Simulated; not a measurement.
# Run report: KClO$_{4}$, geometry relaxation (part 3 of 3)

Continued. System: KClO$_{4}$ (Pnma, 24 atoms in the cell). Method: DFT PBEsol, scalar-relativistic, plane waves, PAW, no spin polarisation; cutoff 420 eV, 4×4×4 k-mesh, Gaussian smearing of 0.02 eV. The structure derives from an entry of the Crystallography Open Database.

Geometry of the input (Å; fractional positions):
```
8.9250  0.0000  0.0000
0.0000  5.7230  0.0000
0.0000  0.0000  7.3447
K  0.3188  0.2500  0.6594
K  0.1812  0.7500  0.1594
K  0.8188  0.2500  0.8406
K  0.6812  0.7500  0.3406
Cl 0.4313  0.2500  0.1877
Cl 0.0687  0.7500  0.6877
Cl 0.9313  0.2500  0.3123
Cl 0.5687  0.7500  0.8123
O  0.3077  0.2500  0.0556
O  0.1923  0.7500  0.5556
O  0.8077  0.2500  0.4444
O  0.6923  0.7500  0.9444
O  0.5758  0.2500  0.0943
O  0.9242  0.7500  0.5943
O  0.0758  0.2500  0.4057
O  0.4242  0.7500  0.9057
O  0.4192  0.0405  0.3044
O  0.0808  0.9595  0.8044
O  0.9192  0.4595  0.1956
O  0.5808  0.5405  0.6956
O  0.5808  0.9595  0.6956
O  0.9192  0.0405  0.1956
O  0.0808  0.5405  0.8044
O  0.4192  0.4595  0.3044
```

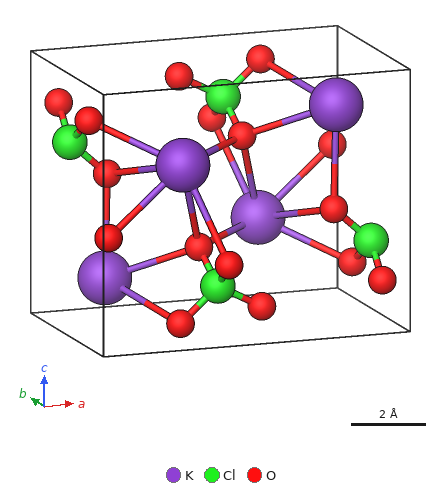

*The geometry at step 4 of the log (ball-and-stick view of the cell of the calculation, seen slightly off an axis).*

Output, continued
```
--- Relaxed structure (5 steps of the walk, 5 accepted, 1 SCFs on fresh bases) ---
  F+E_penalty+E_count = -19257.80873762 eV   max|allowed force component| = 9.583e-3 eV/Å   (the final SCF, on the basis selected at the relaxed cell)
  cell:  # Å, volume = 375.1547 Å³
    - [8.922936819674064, 1.453820566341782e-32, 2.7705413204927493e-19]
    - [9.322317728068799e-33, 5.726200515729482, 1.039209189358489e-32]
    - [2.2799749550094144e-19, 1.3336913383518215e-32, 7.342366569785]
  atoms:
    - { symbol: K, position: [0.31800334381427214, 0.25, 0.6588011176265255] }
    - { symbol: K, position: [0.18199665618572794, 0.75, 0.15880111762652555] }
    - { symbol: K, position: [0.8180033438142722, 0.25, 0.8411988823734747] }
    - { symbol: K, position: [0.6819966561857279, 0.75, 0.3411988823734745] }
    - { symbol: Cl, position: [0.43223223993215104, 0.25, 0.1875006560618845] }
    - { symbol: Cl, position: [0.0677677600678489, 0.75, 0.6875006560618846] }
    - { symbol: Cl, position: [0.9322322399321513, 0.25, 0.31249934393811557] }
    - { symbol: Cl, position: [0.5677677600678489, 0.75, 0.8124993439381155] }
    - { symbol: O, position: [0.31066264228905827, 0.25, 0.05542277055482813] }
    - { symbol: O, position: [0.18933735771094165, 0.75, 0.5554227705548284] }
    - { symbol: O, position: [0.8106626422890583, 0.25, 0.444577229445172] }
    - { symbol: O, position: [0.6893373577109416, 0.75, 0.9445772294451719] }
    - { symbol: O, position: [0.5761022315731331, 0.25, 0.09642476365785865] }
    - { symbol: O, position: [0.9238977684268668, 0.75, 0.5964247636578587] }
    - { symbol: O, position: [0.07610223157313321, 0.25, 0.40357523634214143] }
    - { symbol: O, position: [0.42389776842686683, 0.75, 0.9035752363421414] }
    - { symbol: O, position: [0.4195508510709743, 0.04255562439960095, 0.30301066667382864] }
    - { symbol: O, position: [0.08044914892902574, 0.9574443756003992, 0.8030106666738287] }
    - { symbol: O, position: [0.919550851070974, 0.4574443756003991, 0.1969893333261714] }
    - { symbol: O, position: [0.5804491489290255, 0.5425556243996008, 0.6969893333261715] }
    - { symbol: O, position: [0.5804491489290255, 0.9574443756003992, 0.6969893333261715] }
    - { symbol: O, position: [0.919550851070974, 0.04255562439960095, 0.1969893333261714] }
    - { symbol: O, position: [0.08044914892902574, 0.5425556243996008, 0.8030106666738287] }
    - { symbol: O, position: [0.4195508510709743, 0.4574443756003991, 0.30301066667382864] }
```

Trajectory as extended XYZ (Å, eV, eV/Å), 6 frames, from step=1 to step=6
```
24
Lattice="8.9250 0.0000 0.0000 0.0000 5.7230 0.0000 0.0000 0.0000 7.3447" Properties=species:S:1:pos:R:3:forces:R:3 step=1 energy=-19257.73491 pressure_GPa=-2.55
K     2.8449    1.4307    4.8434   -0.0031   0.0000   0.0008
K     1.6176    4.2923    1.1711    0.0031   0.0000   0.0008
K     7.3075    1.4307    6.1737   -0.0031   0.0000  -0.0008
K     6.0801    4.2923    2.5013    0.0031   0.0000  -0.0008
Cl    3.8489    1.4307    1.3786    0.0381   0.0000  -0.0538
Cl    0.6136    4.2923    5.0509   -0.0381   0.0000  -0.0538
Cl    8.3115    1.4307    2.2938    0.0381   0.0000   0.0538
Cl    5.0761    4.2923    5.9662   -0.0381   0.0000   0.0538
O     2.7459    1.4307    0.4084    0.4955   0.0000   0.4418
O     1.7166    4.2923    4.0808   -0.4955   0.0000   0.4418
O     7.2084    1.4307    3.2639    0.4955   0.0000  -0.4418
O     6.1791    4.2923    6.9363   -0.4955   0.0000  -0.4418
O     5.1394    1.4307    0.6927   -0.6150   0.0000   0.3348
O     8.2482    4.2923    4.3651    0.6150   0.0000   0.3348
O     0.6769    1.4307    2.9796   -0.6150   0.0000  -0.3348
O     3.7857    4.2923    6.6520    0.6150   0.0000  -0.3348
O     3.7416    0.2320    2.2355    0.0400   0.5112  -0.3618
O     0.7209    5.4910    5.9079   -0.0400  -0.5112  -0.3618
O     8.2042    2.6295    1.4369    0.0400  -0.5112   0.3618
O     5.1834    3.0935    5.1092   -0.0400   0.5112   0.3618
O     5.1834    5.4910    5.1092   -0.0400  -0.5112   0.3618
O     8.2042    0.2320    1.4369    0.0400   0.5112   0.3618
O     0.7209    3.0935    5.9079   -0.0400   0.5112  -0.3618
O     3.7416    2.6295    2.2355    0.0400  -0.5112  -0.3618
24
Lattice="8.9267 0.0000 0.0000 0.0000 5.7213 0.0000 0.0000 0.0000 7.3455" Properties=species:S:1:pos:R:3:forces:R:3 step=2 energy=-19257.77765 pressure_GPa=-1.82
K     2.8430    1.4303    4.8430   -0.0012   0.0000  -0.0003
K     1.6204    4.2910    1.1702    0.0012   0.0000  -0.0003
K     7.3064    1.4303    6.1752   -0.0012   0.0000   0.0003
K     6.0838    4.2910    2.5025    0.0012   0.0000   0.0003
Cl    3.8515    1.4303    1.3781    0.0160   0.0000  -0.0255
Cl    0.6118    4.2910    5.0508   -0.0160   0.0000  -0.0255
Cl    8.3149    1.4303    2.2947    0.0160   0.0000   0.0255
Cl    5.0752    4.2910    5.9674   -0.0160   0.0000   0.0255
O     2.7544    1.4303    0.4088    0.3270   0.0000   0.2895
O     1.7090    4.2910    4.0815   -0.3270   0.0000   0.2895
O     7.2178    1.4303    3.2640    0.3270   0.0000  -0.2895
O     6.1724    4.2910    6.9367   -0.3270   0.0000  -0.2895
O     5.1391    1.4303    0.6977   -0.3996   0.0000   0.2164
O     8.2510    4.2910    4.3705    0.3996   0.0000   0.2164
O     0.6758    1.4303    2.9750   -0.3996   0.0000  -0.2164
O     3.7876    4.2910    6.6477    0.3996   0.0000  -0.2164
O     3.7425    0.2355    2.2321    0.0290   0.3357  -0.2403
O     0.7209    5.4858    5.9048   -0.0290  -0.3357  -0.2403
O     8.2059    2.6251    1.4407    0.0290  -0.3357   0.2403
O     5.1842    3.0962    5.1134   -0.0290   0.3357   0.2403
O     5.1842    5.4858    5.1134   -0.0290  -0.3357   0.2403
O     8.2059    0.2355    1.4407    0.0290   0.3357   0.2403
O     0.7209    3.0962    5.9048   -0.0290   0.3357  -0.2403
O     3.7425    2.6251    2.2321    0.0290  -0.3357  -0.2403
24
Lattice="8.9276 0.0000 0.0000 0.0000 5.7231 0.0000 0.0000 0.0000 7.3426" Properties=species:S:1:pos:R:3:forces:R:3 step=3 energy=-19257.80859 pressure_GPa=-0.37
K     2.8385    1.4308    4.8389   -0.0007   0.0000  -0.0001
K     1.6253    4.2923    1.1676    0.0007   0.0000  -0.0001
K     7.3023    1.4308    6.1750   -0.0007   0.0000   0.0001
K     6.0890    4.2923    2.5037    0.0007   0.0000   0.0001
Cl    3.8585    1.4308    1.3770   -0.0150   0.0000   0.0161
Cl    0.6053    4.2923    5.0483    0.0150   0.0000   0.0161
Cl    8.3223    1.4308    2.2943   -0.0150   0.0000  -0.0161
Cl    5.0690    4.2923    5.9656    0.0150   0.0000  -0.0161
O     2.7713    1.4308    0.4108   -0.0130   0.0000  -0.0219
O     1.6925    4.2923    4.0821    0.0130   0.0000  -0.0219
O     7.2351    1.4308    3.2605   -0.0130   0.0000   0.0219
O     6.1563    4.2923    6.9318    0.0130   0.0000   0.0219
O     5.1399    1.4308    0.7050    0.0258   0.0000  -0.0132
O     8.2515    4.2923    4.3763   -0.0258   0.0000  -0.0132
O     0.6761    1.4308    2.9663    0.0258   0.0000   0.0132
O     3.7877    4.2923    6.6376   -0.0258   0.0000   0.0132
O     3.7476    0.2435    2.2253    0.0009  -0.0202   0.0079
O     0.7162    5.4796    5.8965   -0.0009   0.0202   0.0079
O     8.2114    2.6181    1.4460    0.0009   0.0202  -0.0079
O     5.1800    3.1050    5.1173   -0.0009  -0.0202  -0.0079
O     5.1800    5.4796    5.1173   -0.0009   0.0202  -0.0079
O     8.2114    0.2435    1.4460    0.0009  -0.0202  -0.0079
O     0.7162    3.1050    5.8965   -0.0009  -0.0202   0.0079
O     3.7476    2.6181    2.2253    0.0009   0.0202   0.0079
24
Lattice="8.9247 0.0000 0.0000 0.0000 5.7243 0.0000 0.0000 0.0000 7.3434" Properties=species:S:1:pos:R:3:forces:R:3 step=4 energy=-19257.80873 pressure_GPa=-0.44
K     2.8392    1.4311    4.8373   -0.0008   0.0000   0.0000
K     1.6231    4.2932    1.1656    0.0008   0.0000   0.0000
K     7.3016    1.4311    6.1778   -0.0008   0.0000   0.0000
K     6.0854    4.2932    2.5061    0.0008   0.0000   0.0000
Cl    3.8565    1.4311    1.3746   -0.0091   0.0000   0.0044
Cl    0.6058    4.2932    5.0463    0.0091   0.0000   0.0044
Cl    8.3188    1.4311    2.2971   -0.0091   0.0000  -0.0044
Cl    5.0682    4.2932    5.9688    0.0091   0.0000  -0.0044
O     2.7707    1.4311    0.4061    0.0043   0.0000  -0.0013
O     1.6917    4.2932    4.0778   -0.0043   0.0000  -0.0013
O     7.2330    1.4311    3.2656    0.0043   0.0000   0.0013
O     6.1540    4.2932    6.9373   -0.0043   0.0000   0.0013
O     5.1394    1.4311    0.7045    0.0001   0.0000   0.0021
O     8.2476    4.2932    4.3762   -0.0001   0.0000   0.0021
O     0.6771    1.4311    2.9672    0.0001   0.0000  -0.0021
O     3.7852    4.2932    6.6389   -0.0001   0.0000  -0.0021
O     3.7442    0.2434    2.2228    0.0027  -0.0023  -0.0010
O     0.7182    5.4809    5.8945   -0.0027   0.0023  -0.0010
O     8.2065    2.6188    1.4489    0.0027   0.0023   0.0010
O     5.1805    3.1055    5.1206   -0.0027  -0.0023   0.0010
O     5.1805    5.4809    5.1206   -0.0027   0.0023   0.0010
O     8.2065    0.2434    1.4489    0.0027  -0.0023   0.0010
O     0.7182    3.1055    5.8945   -0.0027  -0.0023  -0.0010
O     3.7442    2.6188    2.2228    0.0027   0.0023  -0.0010
24
Lattice="8.9229 0.0000 0.0000 0.0000 5.7262 0.0000 0.0000 0.0000 7.3424" Properties=species:S:1:pos:R:3:forces:R:3 step=5 energy=-19257.80876 pressure_GPa=-0.46
K     2.8375    1.4316    4.8372   -0.0003   0.0000   0.0004
K     1.6239    4.2946    1.1660    0.0003   0.0000   0.0004
K     7.2990    1.4316    6.1764   -0.0003   0.0000  -0.0004
K     6.0854    4.2946    2.5052    0.0003   0.0000  -0.0004
Cl    3.8568    1.4316    1.3767   -0.0096   0.0000   0.0008
Cl    0.6047    4.2946    5.0479    0.0096   0.0000   0.0008
Cl    8.3182    1.4316    2.2945   -0.0096   0.0000  -0.0008
Cl    5.0662    4.2946    5.9657    0.0096   0.0000  -0.0008
O     2.7720    1.4316    0.4069    0.0073   0.0000   0.0022
O     1.6894    4.2946    4.0781   -0.0073   0.0000   0.0022
O     7.2335    1.4316    3.2642    0.0073   0.0000  -0.0022
O     6.1509    4.2946    6.9354   -0.0073   0.0000  -0.0022
O     5.1405    1.4316    0.7080   -0.0029   0.0000   0.0029
O     8.2439    4.2946    4.3792    0.0029   0.0000   0.0029
O     0.6791    1.4316    2.9632   -0.0029   0.0000  -0.0029
O     3.7824    4.2946    6.6344    0.0029   0.0000  -0.0029
O     3.7436    0.2437    2.2248    0.0029   0.0024  -0.0042
O     0.7178    5.4825    5.8960   -0.0029  -0.0024  -0.0042
O     8.2051    2.6194    1.4464    0.0029  -0.0024   0.0042
O     5.1793    3.1068    5.1176   -0.0029   0.0024   0.0042
O     5.1793    5.4825    5.1176   -0.0029  -0.0024   0.0042
O     8.2051    0.2437    1.4464    0.0029   0.0024   0.0042
O     0.7178    3.1068    5.8960   -0.0029   0.0024  -0.0042
O     3.7436    2.6194    2.2248    0.0029  -0.0024  -0.0042
24
Lattice="8.9229 0.0000 0.0000 0.0000 5.7262 0.0000 0.0000 0.0000 7.3424" Properties=species:S:1:pos:R:3:forces:R:3 step=6 energy=-19257.80874 pressure_GPa=-0.46
K     2.8375    1.4316    4.8372   -0.0003   0.0000   0.0004
K     1.6239    4.2946    1.1660    0.0003   0.0000   0.0004
K     7.2990    1.4316    6.1764   -0.0003   0.0000  -0.0004
K     6.0854    4.2946    2.5052    0.0003   0.0000  -0.0004
Cl    3.8568    1.4316    1.3767   -0.0096   0.0000   0.0008
Cl    0.6047    4.2946    5.0479    0.0096   0.0000   0.0008
Cl    8.3182    1.4316    2.2945   -0.0096   0.0000  -0.0008
Cl    5.0662    4.2946    5.9657    0.0096   0.0000  -0.0008
O     2.7720    1.4316    0.4069    0.0073   0.0000   0.0022
O     1.6894    4.2946    4.0781   -0.0073   0.0000   0.0022
O     7.2335    1.4316    3.2642    0.0073   0.0000  -0.0022
O     6.1509    4.2946    6.9354   -0.0073   0.0000  -0.0022
O     5.1405    1.4316    0.7080   -0.0029   0.0000   0.0029
O     8.2439    4.2946    4.3792    0.0029   0.0000   0.0029
O     0.6791    1.4316    2.9632   -0.0029   0.0000  -0.0029
O     3.7824    4.2946    6.6344    0.0029   0.0000  -0.0029
O     3.7436    0.2437    2.2248    0.0028   0.0024  -0.0042
O     0.7178    5.4825    5.8960   -0.0028  -0.0024  -0.0042
O     8.2051    2.6194    1.4464    0.0028  -0.0024   0.0042
O     5.1793    3.1068    5.1176   -0.0028   0.0024   0.0042
O     5.1793    5.4825    5.1176   -0.0028  -0.0024   0.0042
O     8.2051    0.2437    1.4464    0.0028   0.0024   0.0042
O     0.7178    3.1068    5.8960   -0.0028   0.0024  -0.0042
O     3.7436    2.6194    2.2248    0.0028  -0.0024  -0.0042
```

Results in brief

```json
{"quantity": "outcome", "value": "converged"}
{"quantity": "space group (tolerance 0.01 Å)", "value": "Pnma (62)"}
{"quantity": "electrons treated", "value": "160"}
{"quantity": "free energy", "value": "−19257.8087 eV"}
{"quantity": "Fermi energy", "value": "4.761 eV"}
{"quantity": "gap on the k-point mesh", "value": "5.73 eV"}
{"quantity": "pressure", "value": "−0.46 GPa"}
{"quantity": "final volume", "value": "375.15 Å³"}
{"quantity": "largest force (length of the vector) at the end", "value": "0.010 eV/Å"}
{"quantity": "final cell", "value": "a = 8.923 Å, b = 5.726 Å, c = 7.342 Å, α = 90.00°, β = 90.00°, γ = 90.00°"}
{"quantity": "hardware", "value": "8 threads of Intel Xeon @ 2.50GHz (Skylake/Cascade Lake), 189 GiB of memory available, shared host"}
{"quantity": "wall time", "value": "1.8 min (CPU time 13 min)"}
{"quantity": "peak memory", "value": "2.2 GiB"}
```
